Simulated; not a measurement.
# HfS2 monolayer (1T) under uniaxial strain along the armchair direction, normal to a, with the width clamped

Wanted: the shifts of the zone-centre modes of HfS2 monolayer (1T) with strain.

Main program and level: unnamed code; DFT PBE, scalar-relativistic, plane waves, PAW; PAW set soft_1.

### 1. The starting structure

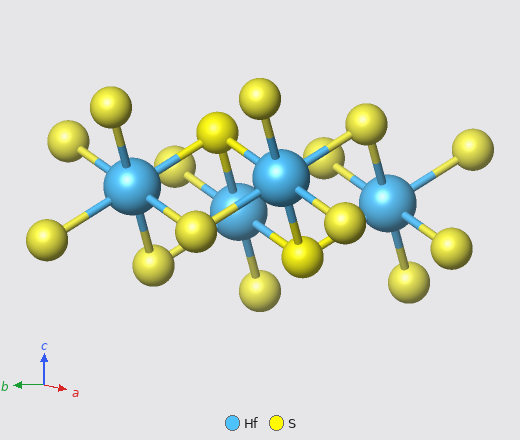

The cell as given, from a free direction (hafnium blue, sulfur yellow). Some periodic images of atoms are drawn too.

The cell holds 3 atoms: 1 Hf and 2 S. Cell: a = 3.590 Å, b = 3.590 Å, c = 29.504 Å, α = 90.0°, β = 90.0°, γ = 120.0°. Vacuum lies along c. The height across the vacuum is the one that the program set for its solve, not the one typed.

As a file:

```cif
data_structure
_symmetry_space_group_name_H-M 'P 1'
_symmetry_Int_Tables_number 1
_cell_length_a 3.5900
_cell_length_b 3.5900
_cell_length_c 29.5040
_cell_angle_alpha 90.000
_cell_angle_beta 90.000
_cell_angle_gamma 120.000
_cell_volume 329.31
loop_
_atom_site_label
_atom_site_type_symbol
_atom_site_fract_x
_atom_site_fract_y
_atom_site_fract_z
_atom_site_occupancy
Hf1 Hf 0.00000 0.00000 0.33894 1
S2 S 0.33333 0.66667 0.38727 1
S3 S 0.66667 0.33333 0.29060 1
```

### 2. Relaxation

The cell and atoms are relaxed, since residual forces and stress would shift the frequencies. The program lengthens the typed cell of 20.0 Å along the normal to 29.5 Å, as its cut-off of the electrostatics needs, and moves no atom.

input.yaml reads:

```yaml
crystal:
  lattice:
    - [3.59, 0.0, 0.0]
    - [-1.795, 3.10903, 0.0]
    - [0.0, 0.0, 20.0]
  atoms:
    - { symbol: Hf, position: [0.0, 0.0, 0.5] }
    - { symbol: S, position: [0.333333, 0.666667, 0.5713] }
    - { symbol: S, position: [0.666667, 0.333333, 0.4287] }
  periodic: [true, true, false]
kpoints:
  mp_grid: { grid: [9, 9, 1] }
hamiltonian:
  xc: pbe
  pseudopotentials: { kind: paw, paw: { folder: soft_1 } }
scf:
  occupations: { method: gaussian, width: 0.02 }
output:
  forces: true
  stress: true
  eigenvalues: true
relax:
  adjacent_minimum: "off"
  f_tol: 0.005
  max_steps: 80
  cell: { stress_2d_tol: 0.02 }
```

Run with:

```sh
$ dft run input.yaml --threads 4 --pin off --max-ram 16384MiB --backend cpu --events-out ev --progress --plain --runs-dir out
```

Numbers of over 12 decimals in the logs are rounded to 6 here.

What it wrote:

```text
Warning: crystal.periodic: the lattice vector that does not repeat stood 0.000° off the slab's normal, 20.000 Å along it as the deck builds it. The run solves the slab on a vector along the normal, 29.504 Å long, with every atom where it was (on the deck's vector they left 17.15 Å outside them, and the widest stretch free of ions among them is 1.43 Å). A fractional position that the run reports is one of the run's ce [...]
Warning: the atoms were moved onto the symmetric positions of the space group found under crystal.symmetry.tolerance 1.0e-5 (fractional; no operation is sought that the atoms, as they stand in a round, miss by more than twice it, and no atom is moved by as much as it), and the run uses the moved positions. Before a round's move an operation carried an atom to 3.59e-6 Å from where it should land, the largest such dist [...]
crystal.periodic: the lattice vector that does not repeat stood 0.000° off the slab's normal, 20.000 Å along it as the deck builds it. The run solves the slab on a vector along the normal, 29.504 Å long, with every atom where it was (on the deck's vector they left 17.15 Å outside them, and the widest stretch free of ions among them is 1.43 Å). A fractional position that the run reports is one of the run's cell, which [...]
Engine: dft, aarch64-unknown-linux-gnu
Pseudopotentials: kind: paw
Pseudopotential: Hf, paw, valence charge 26, recommended cutoff 420 eV (normal), soft_1/Hf.paw
Pseudopotential: S, paw, valence charge 6, recommended cutoff 420 eV (normal), soft_1/S.paw
Functional definition: PBE
  parameter kappa = 0.804
  parameter beta = 0.066725
  exchange = pbe_x(kappa = kappa, mu = beta*pi^2/3)
  correlation = pbe_c(beta = beta)
Crystal: 3 atoms, lattice volume = 329.306 Å³
Basis set: ecut = 420 eV, 6321 PW (Γ), exchange–correlation on 48×48×400 points (8 copies of the dense FFT grid, shifted against one another)
Bands: 23, of which v1, the nominal top of the filled ones, is band 19 counted from 1 (18 counted from 0)
Symmetry: 12 space group operations
Space group: P-3m1 (ITA 164), of the structure as read, at distance tolerance 6.9e-5 Å
k-points: 12 of 81
Non-local potential: Hf, projectors of the file, l = 0: 3, l = 1: 2, l = 2: 2, l = 3: 3
Non-local potential: S, projectors of the file, l = 0: 2, l = 1: 2, l = 2: 1
PAW form: soft (Blöchl's): semilocal exchange-correlation on the pseudo side does not see the compensation charge
PAW one-centre angular grid: Hf, 590 points (default); XC on 64 Gauss nodes
PAW one-centre angular grid: S, 110 points (default); XC on 64 Gauss nodes
Initial density: superposition of atomic densities (neutral atoms: chi_scale 0, normalization atom)
Initial wavefunctions: pseudopotential atomic-orbital guess
Functional: x = pbe(κ = 0.804, μ = 0.219515), c = pbe(β = 0.066725)
SCF iter   1: F=—  HF=-17531.866262 eV  |F-HF|=—  |Δ(HF+E_count)|=         —  Δρ=2.38e-2  dr2=2.87e0  ethr=3.10e-3  ⟨swp⟩=16.8  Hψ=2365  notcnv=0
preconditioner: auto → none  [insulator: Δε(μ)=2.166 eV  Ē_g=11.593 eV  σ=0.020 eV  W_gap=1.00  n_scr=16 (ndim 8)  ℏωp=11.2 eV  f_vac=0.774  D(μ)=0.00/eV (n_scr^D=0)  ε∞_Penn≈1.9]
SCF iter   2: F=—  HF=-17531.145146 eV  |F-HF|=—  |Δ(HF+E_count)|=   7.21e-1  Δρ=1.16e-2  dr2=7.08e-1  ethr=3.10e-3  ⟨swp⟩=4.2  Hψ=824  notcnv=0
SCF iter   3: F=—  HF=-17531.037985 eV  |F-HF|=—  |Δ(HF+E_count)|=   1.07e-1  Δρ=5.93e-3  dr2=2.31e-1  ethr=1.86e-3  ⟨swp⟩=5.2  Hψ=838  notcnv=0
SCF iter   4: F=—  HF=-17530.997923 eV  |F-HF|=—  |Δ(HF+E_count)|=   4.01e-2  Δρ=2.98e-3  dr2=2.47e-2  ethr=6.08e-4  ⟨swp⟩=3.7  Hψ=529  notcnv=0
SCF iter   5: F=—  HF=-17530.999839 eV  |F-HF|=—  |Δ(HF+E_count)|=   1.92e-3  Δρ=1.08e-3  dr2=2.09e-3  ethr=6.50e-5  ⟨swp⟩=3.6  Hψ=660  notcnv=0
SCF iter   6: F=—  HF=-17530.998989 eV  |F-HF|=—  |Δ(HF+E_count)|=   8.50e-4  Δρ=2.97e-4  dr2=3.07e-4  ethr=5.50e-6  ⟨swp⟩=3.5  Hψ=733  notcnv=0
SCF iter   7: F=—  HF=-17530.998980 eV  |F-HF|=—  |Δ(HF+E_count)|=   8.99e-6  Δρ=1.59e-4  dr2=1.84e-4  ethr=8.08e-7  ⟨swp⟩=3.1  Hψ=624  notcnv=0
SCF iter   8: F=—  HF=-17530.998941 eV  |F-HF|=—  |Δ(HF+E_count)|=   3.91e-5  Δρ=8.00e-5  dr2=4.27e-5  ethr=4.84e-7  ⟨swp⟩=2.6  Hψ=441  notcnv=0
SCF iter   9: F=—  HF=-17530.998876 eV  |F-HF|=—  |Δ(HF+E_count)|=   6.53e-5  Δρ=7.90e-6  dr2=6.32e-7  ethr=1.12e-7  ⟨swp⟩=3.4  Hψ=593  notcnv=0
SCF iter  10: F=-17530.998875 eV  HF=-17530.998875 eV  |F-HF|=1.67e-8  |Δ(HF+E_count)|=   2.83e-7  Δρ=1.48e-6  dr2=1.99e-8  ethr=2.63e-10  ⟨swp⟩=12.1  Hψ=1981  notcnv=0
SCF 1 converged in 10 iterations: F = -17530.998875 eV  dr2 = 1.99e-8
  greatest PAW one-centre occupation: 0.999 electrons in one spin orbital (limit 2), on the Hf atom at site 0 (counted from 0), in its partial waves of l = 0
relax step   1: F+E_penalty+E_count = -17530.99887531 eV  Δ(F+E_penalty+E_count) = +0.000e0 eV  max|allowed force component| = 6.066e-1 eV/Å  Δτ_max = 0.0000 Å  P = +3.167 N/m  Ω = 329.306 Å³  fix = [c, alpha, beta]  reactions: c +0.000 N/m  (10 SCF iters, dr2 threshold 1.00e-7 eV, accepted)
Crystal: 3 atoms, lattice volume = 337.928 Å³
Basis set: ecut = 420 eV, 6507 PW (Γ), exchange–correlation on 48×48×400 points (8 copies of the dense FFT grid, shifted against one another)
Initial density: handed on by an earlier stage of this run
Initial wavefunctions: those handed on with the density
iter 1 solved again at ethr=2.45e-4 eV; its pass at ethr=3.10e-3 eV (dr2=9.32e-2 eV) is discarded
SCF iter   1: F=—  HF=-17531.049456 eV  |F-HF|=—  |Δ(HF+E_count)|=         —  Δρ=2.41e-3  dr2=9.02e-2  ethr=2.45e-4  ⟨swp⟩=2.0  Hψ=2255  notcnv=0
preconditioner: auto → none  [insulator: Δε(μ)=1.249 eV  Ē_g=11.655 eV  σ=0.020 eV  W_gap=1.00  n_scr=16 (ndim 8)  ℏωp=11.1 eV  f_vac=0.779  D(μ)=0.00/eV (n_scr^D=0)  ε∞_Penn≈1.9]
SCF iter   2: F=—  HF=-17531.056421 eV  |F-HF|=—  |Δ(HF+E_count)|=   6.96e-3  Δρ=2.97e-3  dr2=1.29e-1  ethr=2.37e-4  ⟨swp⟩=5.3  Hψ=763  notcnv=0
SCF iter   3: F=—  HF=-17531.030037 eV  |F-HF|=—  |Δ(HF+E_count)|=   2.64e-2  Δρ=5.76e-4  dr2=2.52e-3  ethr=2.37e-4  ⟨swp⟩=3.8  Hψ=481  notcnv=0
SCF iter   4: F=—  HF=-17531.030021 eV  |F-HF|=—  |Δ(HF+E_count)|=   1.64e-5  Δρ=2.21e-4  dr2=1.74e-4  ethr=6.63e-6  ⟨swp⟩=3.3  Hψ=693  notcnv=0
SCF iter   5: F=—  HF=-17531.029936 eV  |F-HF|=—  |Δ(HF+E_count)|=   8.48e-5  Δρ=8.24e-5  dr2=1.72e-5  ethr=4.58e-7  ⟨swp⟩=2.9  Hψ=598  notcnv=0
SCF iter   6: F=—  HF=-17531.029937 eV  |F-HF|=—  |Δ(HF+E_count)|=   9.07e-7  Δρ=3.71e-5  dr2=2.54e-6  ethr=4.54e-8  ⟨swp⟩=3.1  Hψ=612  notcnv=0
SCF iter   7: F=-17531.029937 eV  HF=-17531.029937 eV  |F-HF|=5.94e-9  |Δ(HF+E_count)|=   2.17e-7  Δρ=5.28e-6  dr2=4.17e-8  ethr=7.89e-10  ⟨swp⟩=9.5  Hψ=2073  notcnv=0
the search or the solves at the SCF's close seem to have found levels that the self-consistency loop had missed (the run counts 1). By its estimate they hold under 1e-12 electrons; where the run keeps them, the occupations were computed again with them
SCF 2 converged in 7 iterations: F = -17531.029937 eV  dr2 = 4.17e-8
relax step   2: F+E_penalty+E_count = -17531.02993716 eV  Δ(F+E_penalty+E_count) = -3.106e-2 eV  max|allowed force component| = 4.366e-1 eV/Å  Δτ_max = 0.0649 Å  P = -0.561 N/m  Ω = 337.928 Å³  energy of the carried Pulay correction = -3.887e-4 eV  fix = [c, alpha, beta]  reactions: c -0.000 N/m  (7 SCF iters, dr2 threshold 3.00e-7 eV, accepted)
Crystal: 3 atoms, lattice volume = 341.600 Å³
Basis set: ecut = 420 eV, 6567 PW (Γ), exchange–correlation on 48×48×400 points (8 copies of the dense FFT grid, shifted against one another)
iter 1 solved again at ethr=2.45e-5 eV; its pass at ethr=3.10e-3 eV (dr2=9.30e-3 eV) is discarded
SCF iter   1: F=—  HF=-17531.049714 eV  |F-HF|=—  |Δ(HF+E_count)|=         —  Δρ=1.03e-3  dr2=9.98e-3  ethr=2.45e-5  ⟨swp⟩=3.2  Hψ=2345  notcnv=0
preconditioner: auto → none  [insulator: Δε(μ)=1.310 eV  Ē_g=11.672 eV  σ=0.020 eV  W_gap=1.00  n_scr=16 (ndim 8)  ℏωp=11.0 eV  f_vac=0.783  D(μ)=0.00/eV (n_scr^D=0)  ε∞_Penn≈1.9]
SCF iter   2: F=—  HF=-17531.049633 eV  |F-HF|=—  |Δ(HF+E_count)|=   8.09e-5  Δρ=8.81e-4  dr2=1.03e-2  ethr=2.45e-5  ⟨swp⟩=4.6  Hψ=728  notcnv=0
SCF iter   3: F=—  HF=-17531.047477 eV  |F-HF|=—  |Δ(HF+E_count)|=   2.16e-3  Δρ=3.18e-4  dr2=3.23e-4  ethr=2.45e-5  ⟨swp⟩=3.6  Hψ=476  notcnv=0
SCF iter   4: F=—  HF=-17531.047441 eV  |F-HF|=—  |Δ(HF+E_count)|=   3.60e-5  Δρ=8.15e-5  dr2=1.94e-5  ethr=8.49e-7  ⟨swp⟩=3.8  Hψ=660  notcnv=0
SCF iter   5: F=—  HF=-17531.047375 eV  |F-HF|=—  |Δ(HF+E_count)|=   6.64e-5  Δρ=2.72e-5  dr2=1.42e-6  ethr=5.10e-8  ⟨swp⟩=3.2  Hψ=594  notcnv=0
SCF iter   6: F=-17531.047375 eV  HF=-17531.047375 eV  |F-HF|=1.33e-7  |Δ(HF+E_count)|=   1.36e-7  Δρ=8.64e-6  dr2=1.25e-7  ethr=7.89e-10  ⟨swp⟩=12.2  Hψ=1935  notcnv=0
SCF 3 converged in 6 iterations: F = -17531.047375 eV  dr2 = 1.25e-7
relax step   3: F+E_penalty+E_count = -17531.04737458 eV  Δ(F+E_penalty+E_count) = -1.744e-2 eV  max|allowed force component| = 8.662e-3 eV/Å  Δτ_max = 0.0458 Å  P = -0.139 N/m  Ω = 341.600 Å³  energy of the carried Pulay correction = -5.513e-4 eV  fix = [c, alpha, beta]  reactions: c -0.000 N/m  (6 SCF iters, dr2 threshold 3.00e-7 eV, accepted)
[...]
relax step   4: F+E_penalty+E_count = -17531.04752023 eV  Δ(F+E_penalty+E_count) = -1.456e-4 eV  max|allowed force component| = 6.319e-4 eV/Å  Δτ_max = 0.0011 Å  P = -0.017 N/m  Ω = 340.853 Å³  energy of the carried Pulay correction = -5.184e-4 eV  fix = [c, alpha, beta]  reactions: c -0.000 N/m  (5 SCF iters, dr2 threshold 2.91e-8 eV, accepted)
Basis set: ecut = 420 eV, 6555 PW (Γ), exchange–correlation on 50×50×400 points (8 copies of the dense FFT grid, shifted against one another)
Initial wavefunctions: pseudopotential atomic-orbital guess (no wavefunctions were taken with the density)
iter 1 solved again at ethr=8.01e-7 eV; its pass at ethr=3.10e-3 eV (dr2=3.05e-4 eV) is discarded
SCF iter   1: F=—  HF=-17531.045868 eV  |F-HF|=—  |Δ(HF+E_count)|=         —  Δρ=1.08e-4  dr2=9.58e-7  ethr=8.01e-7  ⟨swp⟩=5.2  Hψ=3416  notcnv=0
preconditioner: auto → none  [insulator: Δε(μ)=1.327 eV  Ē_g=11.677 eV  σ=0.020 eV  W_gap=1.00  n_scr=16 (ndim 8)  ℏωp=11.0 eV  f_vac=0.782  D(μ)=0.00/eV (n_scr^D=0)  ε∞_Penn≈1.9]
SCF iter   2: F=—  HF=-17531.047277 eV  |F-HF|=—  |Δ(HF+E_count)|=   1.41e-3  Δρ=5.49e-5  dr2=6.28e-7  ethr=2.52e-9  ⟨swp⟩=4.3  Hψ=838  notcnv=0
SCF iter   3: F=—  HF=-17531.047756 eV  |F-HF|=—  |Δ(HF+E_count)|=   4.79e-4  Δρ=2.87e-5  dr2=4.70e-7  ethr=1.65e-9  ⟨swp⟩=3.1  Hψ=568  notcnv=0
SCF iter   4: F=—  HF=-17531.047927 eV  |F-HF|=—  |Δ(HF+E_count)|=   1.71e-4  Δρ=1.56e-5  dr2=4.29e-8  ethr=1.24e-9  ⟨swp⟩=3.8  Hψ=602  notcnv=0
SCF iter   5: F=—  HF=-17531.048036 eV  |F-HF|=—  |Δ(HF+E_count)|=   1.09e-4  Δρ=2.97e-6  dr2=1.36e-9  ethr=1.13e-10  ⟨swp⟩=3.7  Hψ=551  notcnv=0
SCF iter   6: F=—  HF=-17531.048047 eV  |F-HF|=—  |Δ(HF+E_count)|=   1.08e-5  Δρ=2.57e-7  dr2=9.48e-11  ethr=3.57e-12  ⟨swp⟩=4.2  Hψ=659  notcnv=0
SCF iter   7: F=—  HF=-17531.048047 eV  |F-HF|=—  |Δ(HF+E_count)|=   1.99e-7  Δρ=6.91e-8  dr2=9.84e-12  ethr=1.00e-12  ⟨swp⟩=2.6  Hψ=390  notcnv=0
SCF iter   8: F=-17531.048048 eV  HF=-17531.048048 eV  |F-HF|=4.15e-10  |Δ(HF+E_count)|=   2.53e-8  Δρ=1.26e-8  dr2=6.08e-13  ethr=1.00e-12  ⟨swp⟩=12.8  Hψ=2063  notcnv=0
SCF 5 converged in 8 iterations: F = -17531.048048 eV  dr2 = 6.08e-13
relax step   5: F+E_penalty+E_count = -17531.04804751 eV  Δ(F+E_penalty+E_count) = -5.273e-4 eV  max|allowed force component| = 1.124e-3 eV/Å  Δτ_max = 0.0000 Å  P = -0.015 N/m  Ω = 340.853 Å³  fix = [c, alpha, beta]  reactions: c -0.000 N/m  stress off target by 1.50e-2 N/m on what of the cell is left free  SCF on the basis re-selected at this cell (its energy is not comparable with the rows above)  (8 SCF iters)
basis re-selected at this cell: Δ(F+E_penalty+E_count) = -5.273e-4 eV, ΔP = +0.002 N/m vs the last step (what re-selecting the basis moved, of the pressure what is left beyond the Pulay correction that the steps carried, after the strain that the cell walked since its last selection, with what the two solves' SCF thresholds leave and, on support functions, any second-order correction that the steps lacked; it is no measure of the basis error at this ecutwfc). The dense FFT grid was sized anew with the basis: this SCF ran on 25×25×200 points, the steps before it on 24×24×200, so part of this shift can come from that change (see relax.cell in the input reference). [rest of the remark cut]
SCF converged after 8 iterations
Free energy (F): -17531.048048 eV
Harris-Foulkes:  -17531.048048 eV  (|F-HF|=4.15e-10)
Internal energy: -17531.048048 eV  (E = F + TS)
E sigma→0 (E₀):  -17531.048048 eV
Fermi energy:    -5.742610 eV
--- Per-component energies (eV) ---
  E_band       = -791.698419
  E_kinetic    = 614.905126
  E_local      = -78710.691551  (includes V_loc(G=0)·N_el)
  E_nonlocal   = 129.907630
  E_hartree    = 38835.723798
  E_xc         = -443.413700
  E_vxc        = -418.881186  (∫ρ·V_xc dr)
  E_paw        = -8914.583983  (= ΣΔE_a)
  E_vpaw       = -78.386265  (= ΣTr[D̂ρ^β])
  E_aug_tail   = 0.000080  (compensation charges beyond the density's cutoff)
  E_ewald      = 30957.104552
  E_smearing   = -0.000000  (= −TS)
  E_closure    = 0.000000  (closes the sum)
  Σ components = -17531.048048   (vs F -17531.048048, Δ=0.00e0)
--- Forces (eV/Å), atoms counted from 1 ---
  atom   1  Hf     0.00000000     0.00000000     0.00000000
  atom   2  S      0.00000000    -0.00000000    -0.00112396
  atom   3  S      0.00000000     0.00000000     0.00112396
  max |Σ_I F_I| component: 2.17e-19 eV/Å
--- 2D stress c σ (N/m, compression-positive) ---
       -0.015008       0.000000      -0.000000
       -0.000000      -0.015008      -0.000000
       -0.000000      -0.000000      -0.000000
  P = ½ c Tr σ = -0.0150 N/m
--- Band table (eV; the first three rows and the last of 12) ---
  k-point 0: bands = [... 15 lower, -9.0045, -7.2325, -6.4062, -6.4062, -4.3335, -4.3335, -3.5885, -1.0937]
  k-point 1: bands = [... 15 lower, -8.9325, -7.2160, -6.9804, -6.7219, -4.3321, -3.9302, -3.3200, -1.3227]
  k-point 2: bands = [... 15 lower, -8.7861, -8.5031, -7.1994, -6.8467, -4.6212, -3.2362, -2.8333, -1.4908]
  k-point 11: bands = [... 15 lower, -9.7740, -8.2144, -8.2144, -8.1462, -3.6243, -2.7810, -2.7810, -0.5028]
--- Relaxed structure (4 steps of the walk, 4 accepted, 1 SCFs on fresh bases) ---
  F+E_penalty+E_count = -17531.04804751 eV   max|allowed force component| = 1.124e-3 eV/Å   (the final SCF, on the basis selected at the relaxed cell)
  cell:  # Å, volume = 340.8534 Å³
    - [3.652398, 0.0, 0]
    - [-1.826199, 3.163069, 0]
    - [0, 0, 29.504]
  atoms:
    - { symbol: Hf, position: [0, 0, 0.338937] }
    - { symbol: S, position: [0.333333, 0.666667, 0.387955] }
    - { symbol: S, position: [0.666667, 0.333333, 0.289919] }
```

The job ended after 7.9 s (4 threads of Arm Neoverse V2, shared host; peak memory 0.66 GiB).

Relaxation path:

| step | energy less that of the first step (eV) | largest force component (eV/Å) | volume (Å³) |
| --- | --- | --- | --- |
| 1 | 0.0000 | 0.6066 | 329.31 |
| 2 | -0.0311 | 0.4366 | 337.93 |
| 3 | -0.0485 | 0.0087 | 341.60 |
| 4 | -0.0486 | 0.0006 | 340.85 |
| 5* | -0.0492 | 0.0011 | 340.85 |

Relaxation steps marked * repeat the geometry before them on a plane-wave basis chosen anew for their cell, so energy and pressure can jump there.

The run keeps the 12 symmetry operations that it works with, so distortions that break them were not tested.

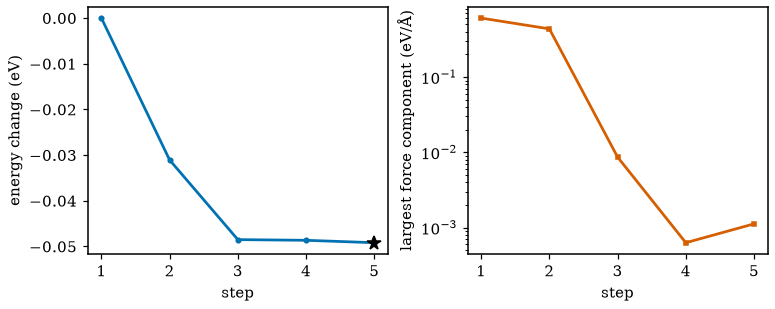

Energy and largest force along the relaxation. Stars mark steps on a basis chosen anew.

| cell as run | before | after | change |
| --- | --- | --- | --- |
| a (Å) | 3.590 | 3.652 | +1.7 % |
| b (Å) | 3.590 | 3.652 | +1.7 % |

The atoms that moved most (Å, along periodic axes as changes of fractional coordinates times the final cell, across vacuum about the mean position):

| atom | dx | dy | dz | length |
| --- | --- | --- | --- | --- |
| S3 | 0.000 | 0.000 | -0.020 | 0.020 |
| S2 | 0.000 | 0.000 | 0.020 | 0.020 |

The relaxed structure:

```cif
data_structure
_symmetry_space_group_name_H-M 'P 1'
_symmetry_Int_Tables_number 1
_cell_length_a 3.6524
_cell_length_b 3.6524
_cell_length_c 29.5040
_cell_angle_alpha 90.000
_cell_angle_beta 90.000
_cell_angle_gamma 120.000
_cell_volume 340.85
loop_
_atom_site_label
_atom_site_type_symbol
_atom_site_fract_x
_atom_site_fract_y
_atom_site_fract_z
_atom_site_occupancy
Hf1 Hf 0.00000 0.00000 0.33894 1
S2 S 0.33333 0.66667 0.38796 1
S3 S 0.66667 0.33333 0.28992 1
```

This step gave:

```
gap on the k-mesh : 1.328 eV
area per atom     : 3.851 Å²
```

The relaxation ends with a largest force component of 0.0011 eV/Å.

(Continued in part 2 of 3.)

[Logs are printed without paths, hosts, clocks, repeated set-up lines and the standing remarks that a program may print on its own settings, such as how far it seeks lower states.]

[Hosts, paths, dates, database ids (printed as entryN), source tags and the programs' standing remarks are cut or masked in the printed files.]
